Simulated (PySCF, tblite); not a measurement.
# C₄H₁₄GeSSi: geometry, infrared bands and NMR shifts

Wanted: the infrared bands and NMR shifts of C₄H₁₄GeSSi (`C[SiH2]C[C@@H](C)[GeH2][SH]`), by calculation.

Computed with tblite 0.8.0 and PySCF 2.14.0, with density-fitted response routines of our own, on a single molecule in the gas phase. Atoms count from 0, in the outputs and in this text.

**1. Starting geometry**

21 atoms, charge 0, multiplicity 1; geometry from: force field or distance geometry start.

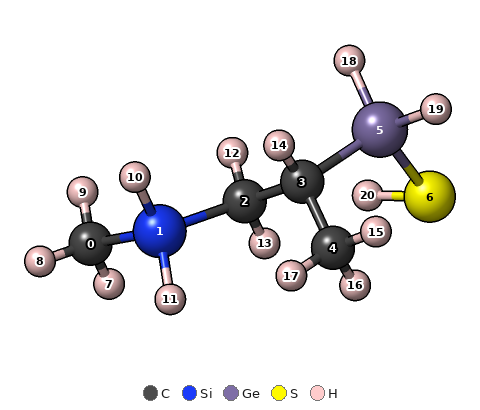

As it starts; carbon dark grey, silicon blue, germanium purple, sulfur yellow, hydrogen pink, atoms numbered.

**2. Geometry optimisation with GFN2-xTB**

What the job is given:

```
{"job": {"kind": "relax", "xc": "GFN2-xTB", "basis": "xTB"}, "charge": 0, "multiplicity": 1}
C      3.199700     0.173500     0.978900
Si     1.869300     0.506900    -0.311300
C      0.207300     0.019200     0.401800
C     -0.965000     0.406100    -0.543400
C     -1.031000    -0.504600    -1.764200
Ge    -2.660200     0.272500     0.439300
S     -2.976400    -1.804000     1.148700
H      3.199200    -0.897100     1.245100
H      4.187400     0.457000     0.572000
H      2.975100     0.775600     1.892600
H      1.869000     1.930700    -0.644400
H      2.165900    -0.295900    -1.500200
H      0.083300     0.564600     1.372700
H      0.197500    -1.068300     0.607700
H     -0.856800     1.464100    -0.859400
H     -1.914400    -0.232300    -2.378600
H     -1.112400    -1.567000    -1.472000
H     -0.126000    -0.377900    -2.399300
H     -2.619100     1.235700     1.664500
H     -3.812900     0.682400    -0.491900
H     -1.888500    -1.724200     2.040900
```

Launch:

```bash
$ OMP_NUM_THREADS=1 python probes_run.py task.json out
```

One launch serves the whole session: the jobs run in the order shown.

Output:

```text
step      E/eV     max force
  0    -615.18316    1.340
  1    -615.30068    0.832
  2    -615.35765    0.399
  3    -615.36840    0.307
  4    -615.38647    0.221
  5    -615.39130    0.215
  6    -615.40103    0.174
  7    -615.40673    0.232
  8    -615.41311    0.226
  9    -615.41709    0.155
 10    -615.42065    0.148
 11    -615.42362    0.113
 12    -615.42566    0.093
 13    -615.42666    0.064
 14    -615.42729    0.075
 15    -615.42793    0.072
 16    -615.42864    0.070
 17    -615.42929    0.075
 18    -615.42983    0.061
 19    -615.43028    0.060
 20    -615.43070    0.067
 21    -615.43107    0.070
 22    -615.43136    0.048
 23    -615.43161    0.043
 24    -615.43183    0.039
 25    -615.43201    0.038
 26    -615.43213    0.027
 27    -615.43220    0.017
 28    -615.43226    0.017
 29    -615.43232    0.027
 30    -615.43240    0.028
 31    -615.43248    0.019
 32    -615.43256    0.019
 33    -615.43263    0.022
 34    -615.43269    0.025
 35    -615.43274    0.016
 36    -615.43277    0.010
 37    -615.43279    0.010
 38    -615.43281    0.014
 39    -615.43283    0.013
 40    -615.43286    0.010
 41    -615.43288    0.010
 42    -615.43290    0.012
 43    -615.43292    0.013
 44    -615.43294    0.011
 45    -615.43296    0.010
 46    -615.43298    0.011
 47    -615.43300    0.014
 48    -615.43304    0.016
 49    -615.43308    0.016
 50    -615.43311    0.014
 51    -615.43314    0.013
 52    -615.43317    0.014
 53    -615.43320    0.018
 54    -615.43325    0.016
 55    -615.43331    0.019
 56    -615.43336    0.017
 57    -615.43342    0.019
 58    -615.43348    0.023
 59    -615.43355    0.020
 60    -615.43360    0.017
 61    -615.43365    0.016
 62    -615.43370    0.019
 63    -615.43378    0.023
 64    -615.43386    0.022
 65    -615.43391    0.016
 66    -615.43396    0.016
 67    -615.43400    0.019
 68    -615.43407    0.032
 69    -615.43416    0.035
 70    -615.43424    0.023
 71    -615.43429    0.017
 72    -615.43433    0.015
 73    -615.43436    0.024
 74    -615.43440    0.026
 75    -615.43445    0.020
 76    -615.43449    0.013
 77    -615.43452    0.014
 78    -615.43454    0.019
 79    -615.43457    0.018
 80    -615.43460    0.014
 81    -615.43464    0.013
 82    -615.43466    0.011
 83    -615.43469    0.013
 84    -615.43472    0.015
 85    -615.43475    0.014
 86    -615.43477    0.009
```

Step by step: (not every step is listed)

| step | energy from step 0 (eV) | largest force (eV/Å) |
| --- | --- | --- |
| 0 | 0.0000 | 1.3402 |
| 1 | -0.1175 | 0.8316 |
| 2 | -0.1745 | 0.3992 |
| 3 | -0.1852 | 0.3068 |
| 4 | -0.2033 | 0.2211 |
| 5 | -0.2081 | 0.2152 |
| 6 | -0.2179 | 0.1742 |
| 7 | -0.2236 | 0.2318 |
| 8 | -0.2299 | 0.2260 |
| 15 | -0.2448 | 0.0724 |
| 22 | -0.2482 | 0.0478 |
| 29 | -0.2492 | 0.0266 |
| 36 | -0.2496 | 0.0105 |
| 43 | -0.2498 | 0.0133 |
| 50 | -0.2500 | 0.0137 |
| 57 | -0.2503 | 0.0193 |
| 64 | -0.2507 | 0.0224 |
| 71 | -0.2511 | 0.0166 |
| 78 | -0.2514 | 0.0186 |
| 81 | -0.2515 | 0.0127 |
| 82 | -0.2515 | 0.0107 |
| 83 | -0.2515 | 0.0128 |
| 84 | -0.2516 | 0.0150 |
| 85 | -0.2516 | 0.0136 |
| 86 | -0.2516 | 0.0086 |

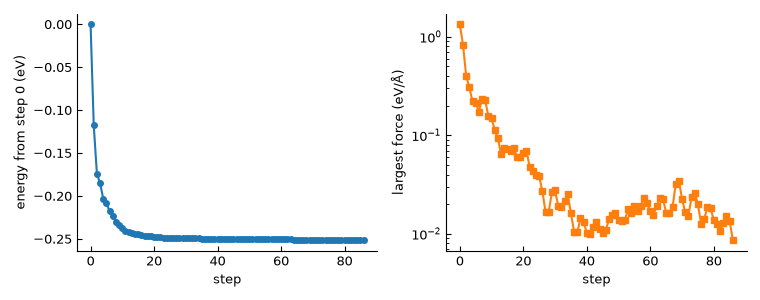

Energy and force, step by step.

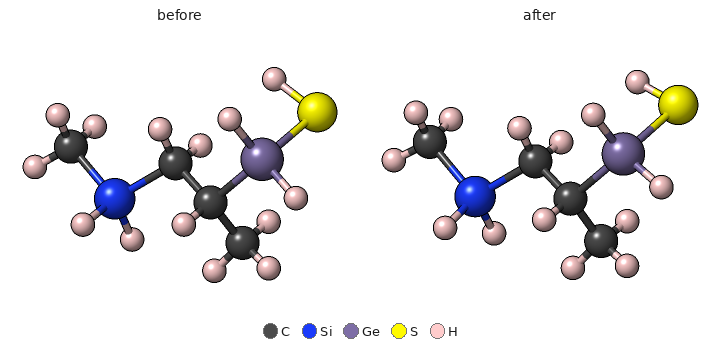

The geometry before (left) and after (right).

Distances of close pairs at the start and the end, largest changes first:

| bond | before (Å) | after (Å) | change (Å) |
| --- | --- | --- | --- |
| S6–H20 | 1.409 | 1.327 | -0.082 |
| C3–Ge5 | 1.964 | 2.018 | +0.054 |
| Ge5–H18 | 1.559 | 1.523 | -0.036 |
| Si1–C2 | 1.873 | 1.908 | +0.035 |
| C2–C3 | 1.555 | 1.524 | -0.031 |
| C0–H9 | 1.117 | 1.086 | -0.031 |
| C4–H17 | 1.113 | 1.088 | -0.025 |
| C2–H12 | 1.120 | 1.096 | -0.025 |

The end geometry stands in the next job.

**3. Harmonic vibrations with GFN2-xTB**

What the job is given:

```
{"job": {"kind": "ir", "xc": "GFN2-xTB", "basis": "xTB"}, "charge": 0, "multiplicity": 1}
C      3.215525     0.200649     1.015510
Si     1.927038     0.432968    -0.357404
C      0.205834     0.047766     0.369578
C     -0.962993     0.417598    -0.535788
C     -1.025542    -0.436982    -1.791151
Ge    -2.698046     0.272841     0.484688
S     -3.038807    -1.776038     1.247003
H      3.251135    -0.829649     1.358423
H      4.206587     0.459912     0.657224
H      3.004577     0.827239     1.877522
H      1.930811     1.821215    -0.838828
H      2.238465    -0.473009    -1.470694
H      0.101278     0.590321     1.315944
H      0.143585    -1.017009     0.613256
H     -0.867236     1.466818    -0.825825
H     -1.896024    -0.170339    -2.390882
H     -1.102743    -1.492207    -1.530399
H     -0.133452    -0.297977    -2.398149
H     -2.713860     1.223957     1.674496
H     -3.933177     0.582674    -0.332416
H     -1.861875    -1.833807     1.857424
```

Output:

```text
mode    cm-1     km/mol
  1      27.7      0.53
  2      39.0      1.29
  3      69.9      2.33
  4      84.0      0.78
  5     113.5      2.64
  6     131.6     17.98
  7     132.8     19.79
  8     186.7      0.27
  9     205.5      0.89
 10     227.1      1.09
 11     257.8      6.78
 12     385.2     26.42
 13     393.0     46.04
 14     399.9     22.73
 15     444.4     48.58
 16     545.8     25.84
 17     570.6      4.38
 18     579.2      3.76
 19     653.6    291.89
 20     682.9    155.67
 21     735.2     55.28
 22     740.4    198.05
 23     762.6     24.45
 24     771.5     43.18
 25     789.4    195.05
 26     812.7    245.07
 27     830.1    127.45
 28     846.7    203.85
 29     932.4      4.75
 30     997.5      4.27
 31    1042.9     26.05
 32    1133.6     13.83
 33    1152.7     30.35
 34    1222.9     12.91
 35    1270.7     33.28
 36    1314.7      8.16
 37    1375.1     10.40
 38    1413.5      6.47
 39    1464.8      1.61
 40    1486.3      0.02
 41    1490.6      3.78
 42    1492.8      0.56
 43    1499.1      3.80
 44    1818.0    353.86
 45    1929.2    507.04
 46    2210.6    433.74
 47    2220.7    169.00
 48    2420.1    117.61
 49    2914.7     35.87
 50    2931.3     54.79
 51    2940.2     32.41
 52    2997.7     33.27
 53    3005.3     31.99
 54    3024.8     40.22
 55    3035.2     35.74
 56    3036.6     22.79
 57    3050.7     22.92
```

Which atoms move in the most intense modes:

| cm⁻¹ | km/mol | atoms |
| --- | --- | --- |
| 654 | 291.9 | H18 71 % |
| 740 | 198.1 | C2 22 %, H20 17 %, H19 14 % |
| 789 | 195.1 | H11 27 %, H10 26 %, Si1 12 % |
| 813 | 245.1 | H19 49 %, H18 44 % |
| 847 | 203.8 | H8 35 %, C0 14 %, H9 13 %, Si1 13 % |
| 1818 | 353.9 | H18 83 %, H19 16 % |
| 1929 | 507.0 | H19 83 %, H18 16 % |
| 2211 | 433.7 | H10 64 %, H11 32 % |

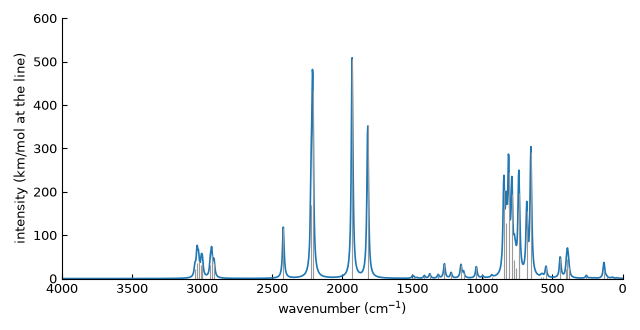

The infrared spectrum from these modes, unscaled. Lines are broadened to a width of 14 cm⁻¹ (Lorentzian).

**4. NMR shieldings: PBE0/pcSseg-1**

Same as in step 3 but for these lines:

```diff
@@ -1,2 +1,2 @@
-{"job": {"kind": "ir", "xc": "GFN2-xTB", "basis": "xTB"}, "charge": 0, "multiplicity": 1}
+{"job": {"kind": "nmr", "xc": "PBE0", "basis": "pcSseg-1"}, "charge": 0, "multiplicity": 1}
 C      3.215525     0.200649     1.015510
```

Level: GIAO PBE0/pcSseg-1 NMR shielding, non-relativistic, gas phase.

Output:

```text
coarse grid: 75472 points
cycle   1  E = -2924.4736052826  dE = -3.706e-01  |g| = 9.706e-01  |ddm| = 4.046e+00
cycle   2  E = -2924.4291204048  dE =  4.448e-02  |g| = 1.038e+00  |ddm| = 1.265e+00
cycle   3  E = -2924.5756434207  dE = -1.465e-01  |g| = 9.629e-02  |ddm| = 8.025e-01
cycle   4  E = -2924.5772703192  dE = -1.627e-03  |g| = 3.812e-02  |ddm| = 1.300e-01
cycle   5  E = -2924.5776567180  dE = -3.864e-04  |g| = 7.291e-03  |ddm| = 4.391e-02
cycle   6  E = -2924.5776702283  dE = -1.351e-05  |g| = 2.051e-03  |ddm| = 1.084e-02
cycle   7  E = -2924.5776715049  dE = -1.277e-06  |g| = 4.759e-04  |ddm| = 3.119e-03
final grid: 156752 points
cycle   8  E = -2924.5777297448  dE = -8.673e-08  |g| = 5.866e-04  |ddm| = 2.570e-03
cycle   9  E = -2924.5777296899  dE =  5.492e-08  |g| = 7.531e-04  |ddm| = 1.289e-03
cycle  10  E = -2924.5777298266  dE = -1.367e-07  |g| = 5.646e-05  |ddm| = 7.558e-04
cycle  11  E = -2924.5777298274  dE = -8.267e-10  |g| = 1.005e-05  |ddm| = 6.269e-05
converged SCF energy = -2924.5777298274

GIAO shielding tensors (ppm)
atom      isotropic    diamagn.    paramagn.     s11        s22        s33       span
  0 C      193.852     252.129     -58.277    190.945    192.288    198.323      7.378
  1 Si     391.169     881.624    -490.456    350.037    395.500    427.968     77.931
  2 C      168.576     255.214     -86.639    151.767    161.433    192.526     40.758
  3 C      158.395     248.408     -90.013    151.772    156.882    166.531     14.759
  4 C      167.601     248.213     -80.612    155.673    162.177    184.952     29.279
  5 Ge    1396.134    2756.894   -1360.760   1248.258   1418.813   1521.332    273.074
  6 S      822.080    1057.288    -235.208    702.588    794.342    969.310    266.722
  7 H       31.607      30.715       0.892     26.747     29.709     38.365     11.618
  8 H       31.530      27.349       4.181     26.514     27.961     40.115     13.602
  9 H       31.606      30.750       0.857     26.773     29.833     38.213     11.440
 10 H       27.666      30.729      -3.063     23.739     26.900     32.358      8.619
 11 H       27.251      30.648      -3.397     22.838     27.382     31.533      8.694
 12 H       30.863      35.266      -4.403     24.143     31.935     36.510     12.366
 13 H       30.943      35.475      -4.532     25.372     33.263     34.195      8.823
 14 H       30.206      33.540      -3.334     26.245     28.964     35.409      9.164
 15 H       30.448      30.311       0.137     24.931     28.501     37.913     12.982
 16 H       30.471      31.446      -0.975     26.068     30.447     34.898      8.829
 17 H       30.296      31.341      -1.045     24.402     29.425     37.060     12.658
 18 H       26.807      29.694      -2.887     19.736     22.105     38.579     18.843
 19 H       27.047      29.426      -2.380     20.362     21.828     38.950     18.588
 20 H       31.991      31.606       0.384     22.248     30.052     43.673     21.425
```

It took 2.4 min on 1 thread of Intel Xeon at 2.50GHz, shared host; peak memory 1.1 GiB.

Shifts follow as δ = σ(reference) − σ, with reference shieldings (ppm) from runs at the same level and on the same kind of geometry: ¹H TMS 31.72, ¹³C TMS 186.9, ²⁹Si TMS 349.2, ³³S CS2 504, ⁷³Ge GeMe4 1331. The references are single molecules in the gas phase. Atoms listed in one row are averaged.

| atoms | environment | σ (ppm) | δ (ppm) |
| --- | --- | --- | --- |
| C3 | sp3 CH bonded to Ge | 158.4 | 28.5 |
| C4 | methyl carbon | 167.6 | 19.3 |
| C2 | sp3 CH2 bonded to Si | 168.6 | 18.3 |
| C0 | methyl carbon bonded to Si | 193.9 | -6.9 |
| H18 | hydrogen on a germanium bonded to C, S | 26.81 | 4.91 |
| H19 | hydrogen on a germanium bonded to C, S | 27.05 | 4.67 |
| H11 | hydrogen on a silicon bonded to 2 C | 27.25 | 4.47 |
| H10 | hydrogen on a silicon bonded to 2 C | 27.67 | 4.05 |
| H14 | hydrogen on an sp3 CH bonded to Ge | 30.21 | 1.51 |
| H15, H16, H17 | hydrogen on a methyl carbon | 30.41 | 1.31 |
| H12 | hydrogen on an sp3 CH2 bonded to Si | 30.86 | 0.85 |
| H13 | hydrogen on an sp3 CH2 bonded to Si | 30.94 | 0.77 |
| H7, H8, H9 | hydrogen on a methyl carbon bonded to Si | 31.58 | 0.14 |
| H20 | hydrogen on a sulfur bonded to Ge | 31.99 | -0.27 |
| Si1 | silicon bonded to 2 C, 2 H | 391.2 | -42.0 |
| Ge5 | germanium bonded to C, S, 2 H | 1396 | -65 |
| S6 | sulfur bonded to Ge, H | 822 | -318 |

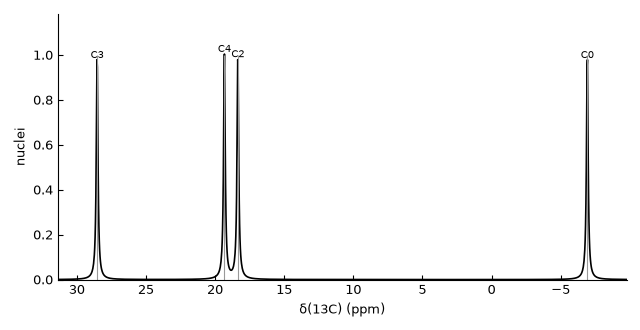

¹³C lines at the computed shifts, without couplings. Lines are broadened to a width of 0.14 ppm (Lorentzian).

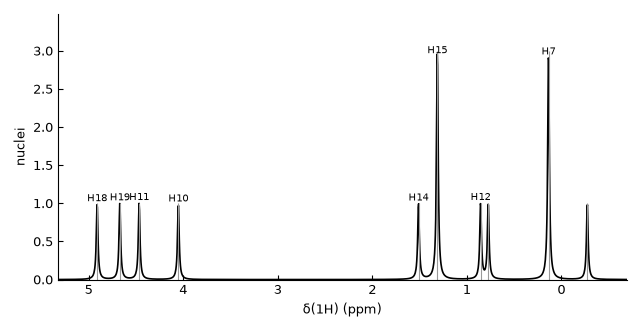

¹H lines at the computed shifts, without couplings. Lines are broadened to a width of 0.02 ppm (Lorentzian).

Charges from the same density, by scheme (e):

| atoms | Mulliken | IAO | Hirshfeld | ESP fit |
| --- | --- | --- | --- | --- |
| C0 | -0.63 | -0.71 | -0.21 | -0.72 |
| Si1 | 0.65 | 0.76 | 0.35 | 0.65 |
| C2 | -0.48 | -0.53 | -0.16 | -0.37 |
| C3 | -0.57 | -0.30 | -0.09 | -0.03 |
| C4 | -0.20 | -0.41 | -0.12 | -0.28 |
| Ge5 | 0.31 | 0.55 | 0.31 | 0.21 |
| S6 | -0.30 | -0.31 | -0.15 | -0.33 |

Mulliken charges:

C0 -0.63; Si1 0.65; C2 -0.48; C3 -0.57; C4 -0.20; Ge5 0.31; S6 -0.30; H7 0.14; H8 0.14; H9 0.14; H10 -0.08; H11 -0.08; H12 0.15; H13 0.14; H14 0.15; H15 0.12; H16 0.12; H17 0.13; H18 0.01; H19 0.01; H20 0.15

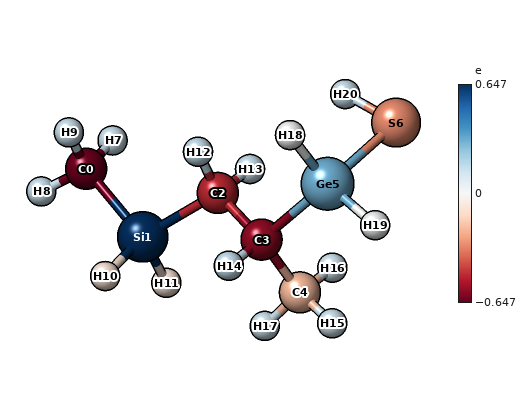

Mulliken charges, as colours on the atoms.

Mayer bond orders: C0–Si1 0.96, Si1–C2 0.89, C2–C3 0.99, C3–C4 1.01, C3–Ge5 0.90, Ge5–S6 1.06.

**5. Summary of results**

| quantity | value |
| --- | --- |
| strongest single infrared mode (GFN2-xTB) | 1929 cm⁻¹, 507 km/mol |
| zero-point energy (GFN2-xTB) | 99.0 kcal/mol |
| ¹³C shifts against TMS (PBE0/pcSseg-1) | 28.5, 19.3, 18.3, -6.9 ppm |
| ¹H shifts against TMS (PBE0/pcSseg-1, means over atoms taken as alike) | 4.91, 4.67, 4.47, 4.05, 1.51, 1.31, 0.85, 0.77, 0.14, -0.27 ppm |
| ²⁹Si shifts against TMS (PBE0/pcSseg-1) | -42.0 ppm |
| ⁷³Ge shifts against GeMe4 (PBE0/pcSseg-1) | -65 ppm |
| ³³S shifts against CS2 (PBE0/pcSseg-1) | -318 ppm |

In words: Relaxing lowered the energy by 0.252 eV in 86 steps; the close pair that moved most is S6–H20, from 1.409 to 1.327 Å. No mode is imaginary among the 57: a minimum at this level. The strongest single mode, at 1929 cm⁻¹, moves mainly H19. GFN2-xTB is a fitted tight-binding method: band positions and strengths are rough. Its intensities can rank the bands wrongly. Spin-orbit coupling is left out, which matters for shieldings and couplings at and beside the heavy atoms.
